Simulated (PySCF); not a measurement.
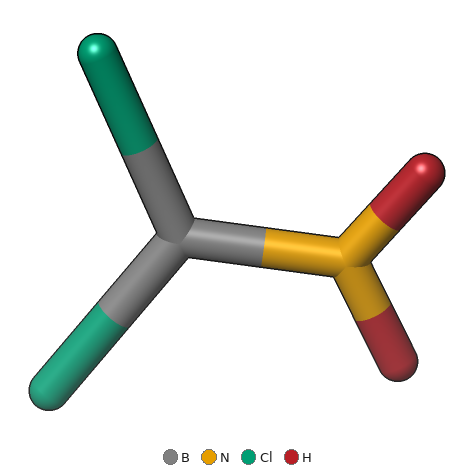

The computed structure is the end point of a PBE0-D4/def2-TZVP optimisation. No frequency run is at hand to confirm it as a minimum. Properties computed with CCSD(T)/CBS estimate, frozen core: MP2 correlation extrapolated from def2-TZVPP and def2-QZVPP, CCSD(T) minus MP2 from the smaller set (PySCF 2.14.0).

What does the calculation give?

The species is BCl2H2N.
- T1 diagnostic: 0.010
